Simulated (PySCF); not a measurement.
# C3H5F3S (SMILES CSCC(F)(F)F): what the fields show

The calculation's input:

```
{"job": {"xc": "PBE0", "basis": "pcSseg-1", "kind": "nmr", "pop": true}, "charge": 0, "multiplicity": 1}
C      1.922782     0.049216     0.414345
S      0.863731     0.309819    -1.025459
C     -0.665771    -0.468389    -0.475600
C     -1.508055     0.359709     0.467329
F     -1.854690     1.530004    -0.060226
F     -0.870872     0.607196     1.618643
F     -2.633822    -0.298287     0.771404
H      2.032016    -1.022416     0.639612
H      2.908285     0.451893     0.141868
H      1.551005     0.583521     1.297940
H     -0.467938    -1.440434     0.001959
H     -1.268878    -0.654387    -1.375989
```

Launched as:

```sh
OMP_NUM_THREADS=1 python ens_run.py task.json out
```

Geometry: PBE0-D3(BJ)/def2-SVP.

Level of theory: PBE0/pcSseg-1, SCF density, gas phase, non-relativistic (PySCF 2.14.0).

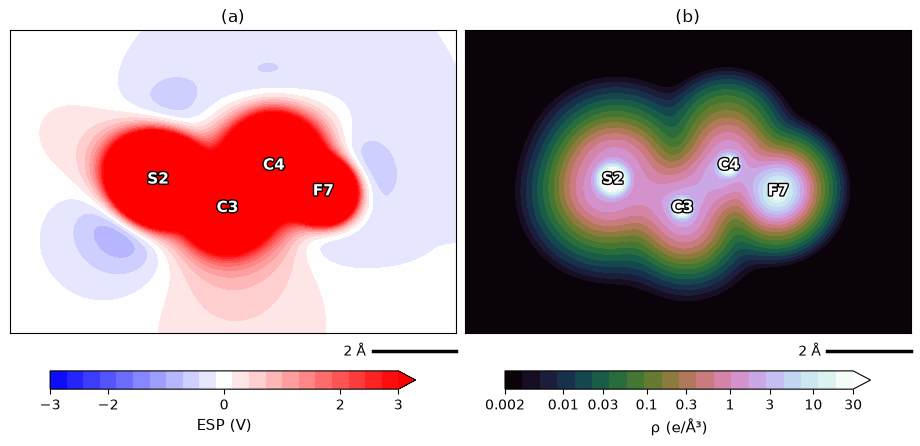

Figure 1. (a) molecular electrostatic potential; (b) electron density on the plane of atoms C3, C4 and F7.

> What does the map show?

The plane passes through S, C and F nuclei. C–F (1.34 Å): ρ is about 2.4 e/Å³ halfway. C–C (1.51 Å): the density is about 1.8 e/Å³ at the midpoint. C–S (1.80 Å): ρ at the midpoint is about 1.3 e/Å³. In this plane, outside the dense part of the molecule, the potential is most negative (−0.9 V) near S2.

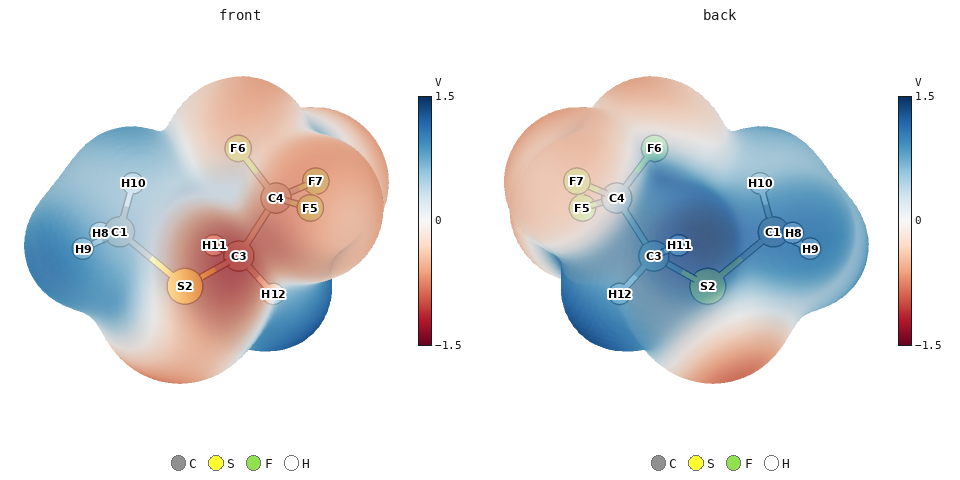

Figure 2. The electrostatic potential painted on the density surface at 0.002 e/bohr³, seen from the front and from behind; the colour scale runs from red (negative) to blue (positive).

> Where is the surface potential most negative and most positive?

The most negative region (about −1.0 V) lies over S2, the most positive (about +1.3 V) over H11 and H12.

> How polar is the molecule by this calculation?

Its dipole moment is 2.09 D.

Run time: the PBE0/pcSseg-1 NMR shielding run behind this (12 atoms in its input) took 16 s of wall time on one thread of Arm Neoverse V2, with a peak memory of 0.7 GiB. The host was shared with other jobs, which can slow a run.
